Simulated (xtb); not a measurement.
**Polarizability calculation of SnH2ClO**

The run: polarizability calculation of SnH2ClO, multiplicity 2, SMILES [OH][SnH][Cl]. Method and program: PTB (xtb 6.7.1 later snapshot).

The geometry comes from this level: PBE0-D4/def2-TZVP.

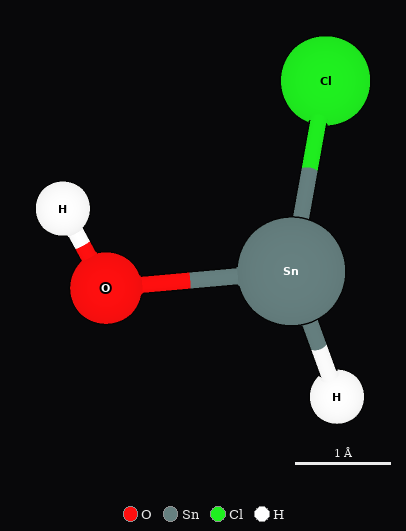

Figure 1. The input geometry (ball-and-stick view, seen at a tilt). Sticks mark near contacts.

## Summary

| quantity | value |
| --- | --- |
| outcome | converged |
| electrons treated | 19 |
| dipole moment | 1.91 D |
| hardware | 1 thread of Arm Neoverse V1, 24 GiB of memory available, shared host |
| peak memory | 0.072 GiB |

## Remarks

The record of the run, not the program, notes: no spin polarisation: high-spin states lie too high.

## Input (geom.xyz)
```
5
ClH2OSn
O     -1.28360000     0.06970000    -0.53730000
Sn     0.67870000     0.11880000    -0.47570000
Cl     1.26330000    -1.23770000     1.35560000
H     -1.65330000    -0.79050000    -0.31820000
H      1.04470000     1.76620000    -0.06580000
```

## File .CHRG
```
0
```

## File .UHF
```
1
```

Run as:
```bash
xtb geom.xyz --ptb --alpha > out.txt 2> xtb.err
```

## The program's output
```
* xtb version 6.7.1
   ID    Z sym.   atoms
    1    8 O      1
    2   50 Sn     2
    3   17 Cl     3
    4    1 H      4, 5

           -------------------------------------------------
          |                Calculation Setup                |
           -------------------------------------------------

          program call               : xtb geom.xyz --ptb --alpha
          coordinate file            : geom.xyz
          omp threads                :                     1

           -------------------------------------------------
          |                      P T B                      |
           -------------------------------------------------

                              @@@ @

          ...................................................
          :                      SETUP                      :
          :.................................................:
          :  # atomic orbitals                  49          :
          :  # shells                           21          :
          :  # electrons                        19          :
          :  # open shells                       1          :
          :  max. iterations                     2          :
          :  Hamiltonian                       PTB          :
          :  PC potential                    false          :
          :  electronic temp.          300.0000000     K    :
          :  -> integral cutoff          0.2500000E+02      :
          :  verbosity level                     2          :
          ...................................................

          --- Calculation progress: ---
              1st iteration...
              2nd iteration...
          --- Two-step SCF done. ---

           -------------------------------------------------
          |                Property Printout                |
           -------------------------------------------------

    * Orbital Energies and Occupations

         #    Occupation            Energy/Eh            Energy/eV
      -------------------------------------------------------------
         1        2.0000           -1.0743097             -29.2335
         2        2.0000           -0.9448455             -25.7106
         3        2.0000           -0.6663974             -18.1336
         4        2.0000           -0.5428805             -14.7725
         5        2.0000           -0.4935503             -13.4302
         6        2.0000           -0.4778904             -13.0041
         7        2.0000           -0.4559383             -12.4067
         8        2.0000           -0.4499438             -12.2436
         9        2.0000           -0.4369549             -11.8901
        10        1.0000           -0.1881335              -5.1194 (HOMO)
        11                          0.1337685               3.6400 (LUMO)
        12                          0.1492341               4.0609
        13                          0.1751956               4.7673
        14                          0.2309387               6.2842
        15                          0.2360693               6.4238
        16                          0.2401535               6.5349
        17                          0.2774594               7.5501
        18                          0.3238641               8.8128
        19                          0.3543934               9.6435
        20                          0.4903454              13.3430
        21                          0.5019323              13.6583
       ...                                ...                  ...
        49                         45.5512244            1239.5119
      -------------------------------------------------------------
                  HL-Gap            0.3219020 Eh            8.7594 eV
             Fermi-level            0.0000000 Eh            0.0000 eV

    * Atomic partial charges (q)     Shell populations (p)
    ------------------------------------------------------------------------------------
      #  sym   q                     1          2          3          4          5
    ------------------------------------------------------------------------------------
      1  O    -0.35531               1.09894    0.40346    3.40338    1.42008    0.02945
      2  Sn    0.64532               0.82567    0.36461    1.31131    0.40158    0.45152
      3  Cl   -0.22906               1.31372    0.53348    4.07062    1.28224    0.02900
      4  H     0.00796               0.56466    0.10056    0.32682
      5  H    -0.06891               0.71111    0.30121    0.05659
    ------------------------------------------------------------------------------------
      total:   0.00000

Wiberg/Mayer (AO) data.
largest (>0.10) Wiberg bond orders for each atom

 ---------------------------------------------------------------------------
     #   Z sym  total        # sym  WBO       # sym  WBO       # sym  WBO
 ---------------------------------------------------------------------------
     1   8      1.936 --     4      1.071     2      0.827
     2  50      2.552 --     3      0.857     5      0.848     1      0.827
     3  17      0.899 --     2      0.857
     4   1      1.097 --     1      1.071
     5   1      0.889 --     2      0.848
 ---------------------------------------------------------------------------

Topologies differ in total number of bonds
Writing topology from bond orders to xtbtopo.mol

 --------------------------------------
    Molecular dipole moment (a.u.)
    X        Y        Z
 --------------------------------------
    0.3533  -0.1477  -0.6454
 --------------------------------------
    Total dipole moment (a.u. / Debye):
    0.7505   1.9075

 --------------------------------------
    Molecular quadrupole tensor: (a.u.)
         X         Y         Z
    X   -0.3010
    Y    9.5059    0.7126
    Z   -9.4738    6.9808   -0.4116

 --------------------------------------
    Numerical polarizability tensor: (a.u.)
         X         Y         Z
    X   48.1358   -0.1709    7.6211
    Y   -0.1709   51.8936  -10.2671
    Z    7.6211  -10.2671   45.1096
 --------------------------------------
    Total isotropic dipole polarizability (a.u. / Å³):
   48.3797   7.1691

------------------------------------------------------------------------
------------------------------------------------------------------------
 total:
 *  cpu-time:     0 d,  0 h,  0 min,  0.014 sec
 * ratio c/w:     0.997 speedup
 SCF:
 *  cpu-time:     0 d,  0 h,  0 min,  0.012 sec
 * ratio c/w:     0.997 speedup
```

## Standard error
```
normal termination of xtb
```
